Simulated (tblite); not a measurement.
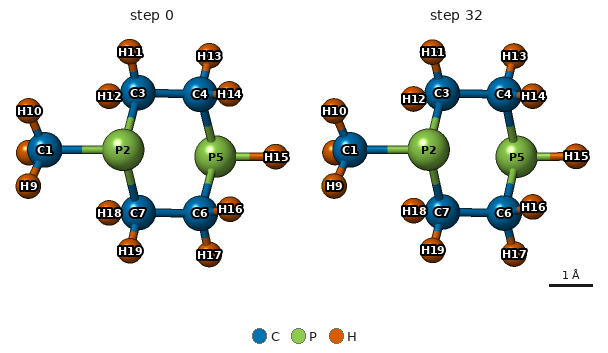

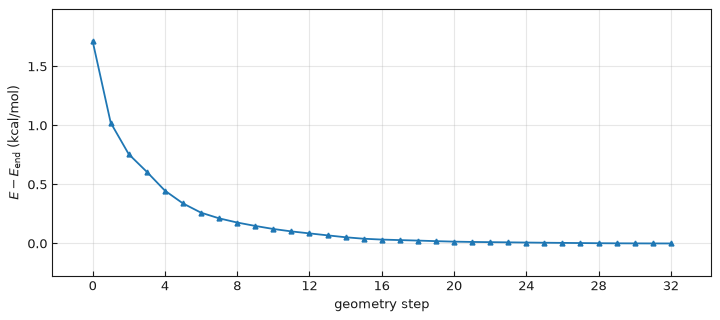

First and last geometry of a relaxation of C5H12P2, with the history of the run. A ball-and-stick model, seen at a tilt.

Theory: tblite 0.8.0, GFN2-xTB geometry optimisation, gas phase. 

Read the history and describe the run.

It converged. Over 32 geometry steps the energy falls by 1.71 kcal/mol. An H atom moves most after the best rigid fit: 0.084 Å. Largest moves by element: H 0.084 Å, P 0.071 Å, C 0.034 Å. Among the contacts that change: C–H 1.111 → 1.094 Å, C–C 1.539 → 1.525 Å, H–P 1.416 → 1.403 Å, C–P 1.852 → 1.863 Å. Bond angles that change, for instance: C–P–H 99.0° → 95.5°, C–C–P 113.1° → 110.2°, C–P–H 98.1° → 95.4°.

Timing: the GFN2-xTB geometry optimisation behind this (19 atoms in its input) took 0.38 s of wall time on one thread of Arm Neoverse N1, with a peak memory of 0.18 GiB. The host was shared, so the time is rough.
